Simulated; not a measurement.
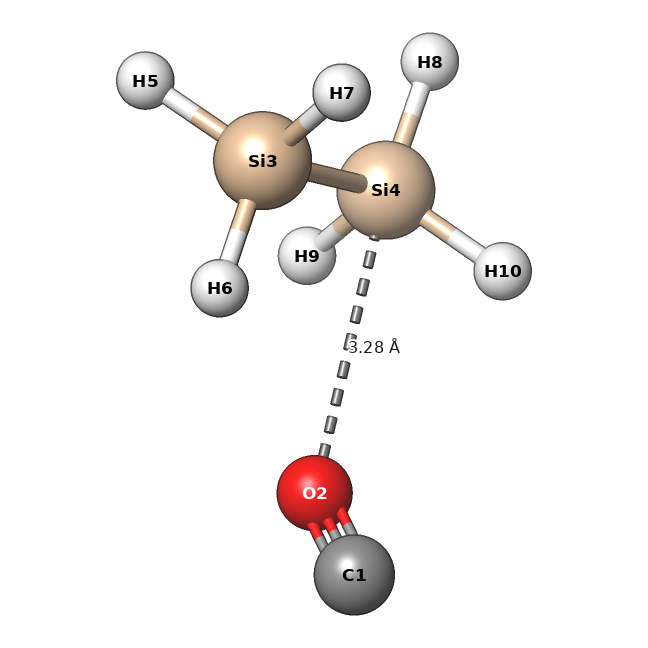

Two molecules or ions; the broken line marks their closest contact (measured against van der Waals radii). Geometry: a pair of rigid molecules at a changed separation. Program: an electronic-structure code.

Which two species are they?

CO and Si2H6 (`[C-]#[O+].[SiH3][SiH3]`).

Give the counterpoise-corrected interaction energy (kcal/mol, monomers kept as in the pair) with RHF-CCSD(T) (frozen core)/def2-TZVPPD; PBE-D4/def2-TZVPPD; r2SCAN-D4/def2-TZVPPD; ωB97M-V/def2-TZVPPD; PBE0-D4/def2-TZVPPD.

| level | interaction energy (kcal/mol) |
| --- | --- |
| RHF-CCSD(T) (frozen core)/def2-TZVPPD | −0.2 |
| PBE-D4/def2-TZVPPD | −0.4 |
| r2SCAN-D4/def2-TZVPPD | −0.3 |
| ωB97M-V/def2-TZVPPD | −0.5 |
| PBE0-D4/def2-TZVPPD | −0.4 |

Time and hardware: 15 timed runs behind this (inputs of 2 to 10 atoms) needed 1.3 s to 2 min of wall time each (median 3.8 s), on 4 threads of Arm Neoverse V2. The hosts were shared, so the times are rough. The program was a development build.
